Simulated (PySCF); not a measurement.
## Electronic structure of C2H7ClSi (SMILES [SiH3]CCCl) in real space

```tsv
atom	x (Å)	y (Å)	z (Å)
Si	1.4795	0.1606	-0.0677
C	-0.2062	-0.5670	0.4125
C	-1.4031	0.0822	-0.2508
Cl	-1.4572	1.8505	0.0520
H	2.5419	-0.8233	0.3061
H	1.7590	1.4457	0.6334
H	1.5301	0.3784	-1.5463
H	-0.3060	-0.5181	1.5096
H	-0.2010	-1.6388	0.1466
H	-2.3542	-0.3240	0.1210
H	-1.3775	-0.0434	-1.3423
```

Geometry: PBE0-D3(BJ)/def2-SVP.

All numbers below come from PBE0/pcSseg-2, SCF density, gas phase, non-relativistic in PySCF 2.14.0.

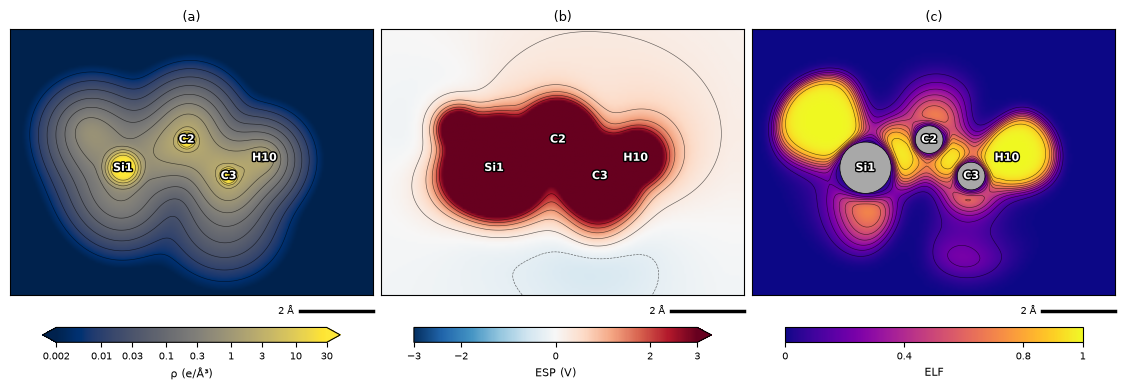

Figure 1. (a) electron density; (b) molecular electrostatic potential; (c) electron localisation function on the plane of atoms Si1, C2 and C3. Grey discs cover the atomic cores in the ELF map.

Read the bonding off the picture.

The section cuts through Si, C and H sites. C–C (1.51 Å): the density is about 1.7 e/Å³ at the midpoint; the ELF peaks at about 0.95 between the atoms; a covalent bond. C–Si (1.90 Å): ρ is about 0.93 e/Å³ halfway; the ELF peaks at about 0.95 between the atoms: a shared electron pair. C–H (1.10 Å): ρ is about 2 e/Å³ halfway; the ELF climbs to about 1 towards the hydrogen, as it does in any bond to H: a covalent bond by its length. In this plane, outside the dense part of the molecule, the potential is most negative (−0.5 V) near Cl4, which lies off the plane.

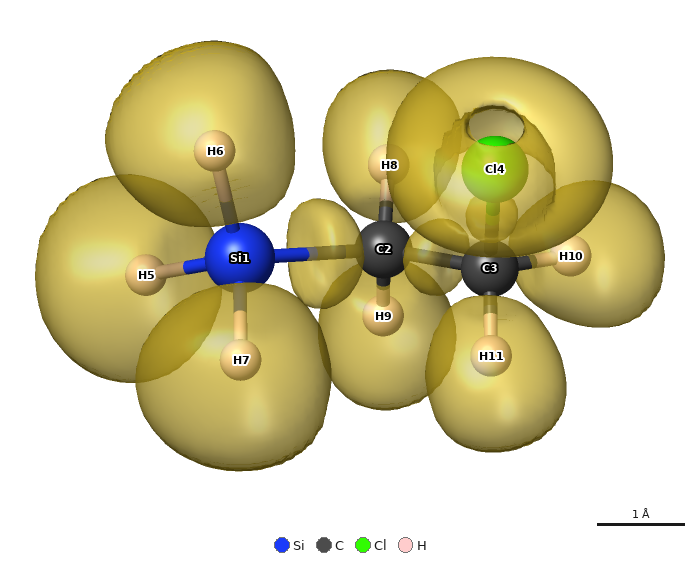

Figure 2. Isosurface of the ELF at 0.8 (yellow), seen from one side. Core shells and regions of very low density are left out.

What do the ELF domains correspond to?

At this value the surface marks out one region between bonded C–C atoms (shared pairs), one region between bonded C–Cl atoms (shared pairs), one region between bonded C–Si atoms (shared pairs), seven regions around hydrogen nuclei and one ring or bowl of non-bonding electrons around Cl.


 C–Cl (1.79 Å): the ELF peaks at about 0.85 between the atoms: localised, covalent bonding.

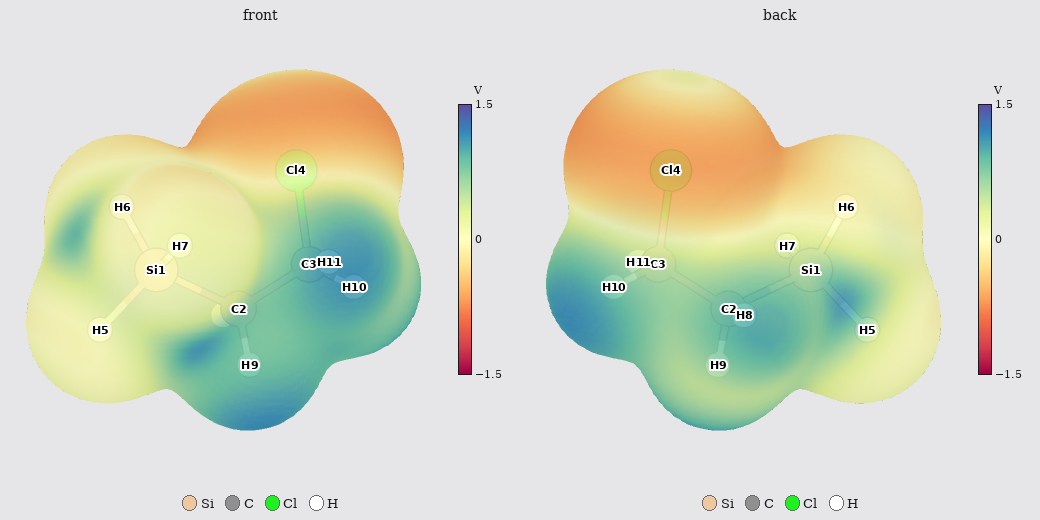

Figure 3. The molecular electrostatic potential painted on the density surface at 0.002 e/bohr³, seen from the front and from behind; red is negative and blue positive.

Describe the electrostatic potential map.

The most negative region (about −0.7 V, or −16 kcal/mol for a unit charge) lies over Cl4, the most positive (about +1.2 V, or +28 kcal/mol for a unit charge) over H9, H10 and H11.

Cost: the PBE0/pcSseg-2 NMR shielding run behind this (11 atoms in its input) took 30 s (wall time) on one thread of Arm Neoverse V1, with a peak memory of 1.1 GiB. The host was shared with other jobs, which can slow a run.
